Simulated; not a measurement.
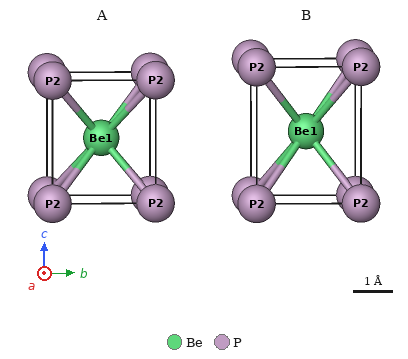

Two geometries of solid BeP (built on the CuAu (L1_0)_123 type) (coarse preliminary run), drawn at one scale. One is the start of a relaxation, the other its converged end. Style: ball-and-stick. Shown: the cell of the calculation, from a free direction.

Computed with an electronic-structure code, DFT PBE, scalar-relativistic, plane waves, PAW. (plane-wave cutoff 420 eV; k-point mesh 6 × 6 × 6; occupations gaussian; smearing width 0.1 eV; no spin polarisation; cell and atoms relaxed; force threshold 0.04 eV/Å; at most 70 steps)

### Which geometry has the lower energy?

Structure A is the relaxed one. Case: CuAu (L1_0) type (P4/mmm, No. 123). The energy falls by 97.8 meV per atom in 4 accepted moves (5 points after the start). All forces vanish by symmetry, so only the cell relaxes. The pressure goes from −10.42 to −0.02 GPa. The SCF was repeated once at an unchanged geometry on a basis and grid sized afresh for the cell, which shifted the energy by 0.2 meV per atom at most. No atom moves by more than 0.005 Å relative to the cell. The drawn cell changes as follows: a = b 2.706 → 2.670 Å (−1.3 %), c 3.547 → 3.197 Å (−9.9 %); the volume changes by −12.3 %. Among the contacts that change: Be1–P2 2.609 → 2.474 Å. The space group stays P4/mmm (No. 123). Cost: 4 s on 1 thread of Arm Neoverse V2, on a shared host, peak memory 0.27 GiB.

Limits of the set-up: the k-point mesh is coarse for a cell with partly filled bands.
